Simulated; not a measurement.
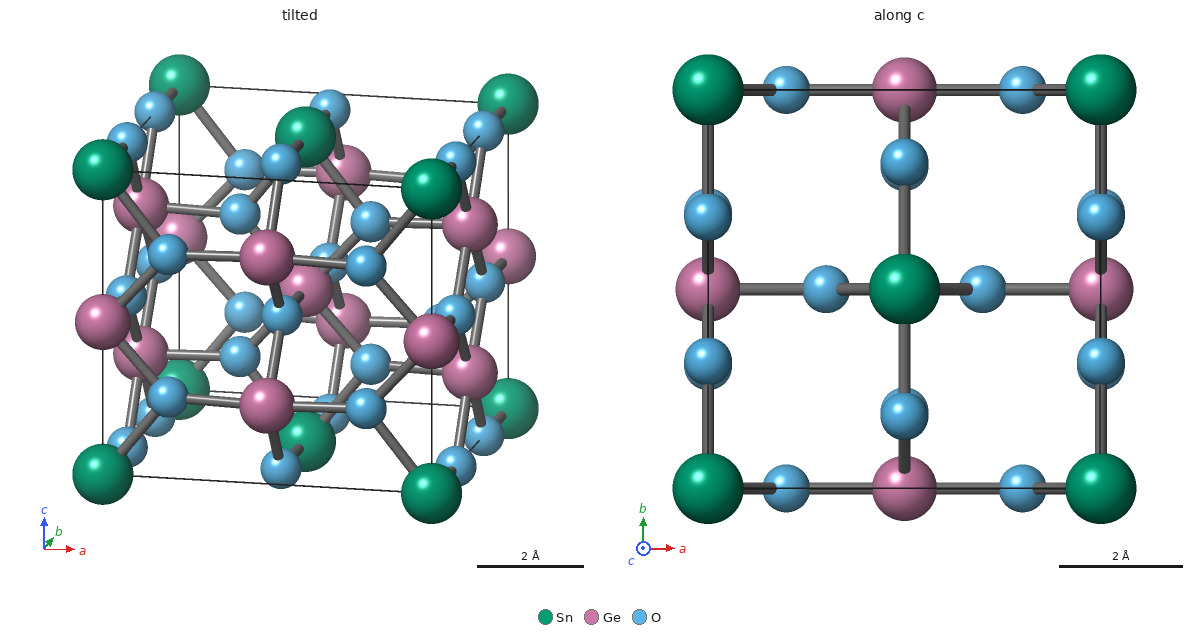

The crystal in a ball-and-stick representation, seen slightly off an axis and along the c axis. Lines trace the edges of the conventional unit cell.

SnGe3O8, space group Cmmm (No. 65), a = 6.419 Å, b = 6.512 Å, c = 5.993 Å, α = 90.00°, β = 90.00°, γ = 90.00°. The initial geometry was a structure type filled with these elements by a generator (whether the compound takes this form wasn't checked). Earlier steps of the study, as a rule a relaxation of our own, may have changed the cell and positions, so they can lie some per cent off the listed ones. The program was used for an electronic-structure calculation on it.

This one geometry was computed with an electronic-structure code (DFT, plane waves, PAW) at three levels of theory: r2SCAN, PBE and LDA.

Which level gives the highest pressure at this volume, and what does that say about its equilibrium volume?

Answer. Highest: PBE (0.0 GPa), which points to the largest equilibrium volume. Lowest, with the smallest volume: LDA (-12.8 GPa). Levels within 0.5 GPa of each other can't be told apart.

How does the band gap change with the level of theory?

Answer. LDA: a gap of 0.76 eV, direct; PBE: a gap of 0.88 eV, direct; r2SCAN: a gap of 1.53 eV, direct.

Collect the results in a table.

Answer.
| level | cutoff (eV) | k-mesh of the run's cell | gap (eV) | pressure (GPa) |
| --- | --- | --- | --- | --- |
| r2SCAN | 500 | 6×6×6 | 1.53 | -9.8 |
| PBE | 420 | 6×6×6 | 0.88 | 0.0 |
| LDA | 420 | 6×6×6 | 0.76 | -12.8 |

Gaps are taken on the k-mesh, the band path or extra points of each run.

Wall time of the runs with 12 atoms in the input: LDA single point, 3.4 min; PBE single point, 4.4 min; r2SCAN single point, 5.7 min. They ran on one thread of Intel Xeon at 2.5 GHz (Skylake/Cascade Lake). Launch command: `dft run input.yaml --threads 1 --pin off --max-ram 2560MiB --backend cpu --events-out ev --progress --plain --runs-dir out`. The times give a sense of scale, and aren't a controlled comparison. The hosts were shared, and the program was a development build.
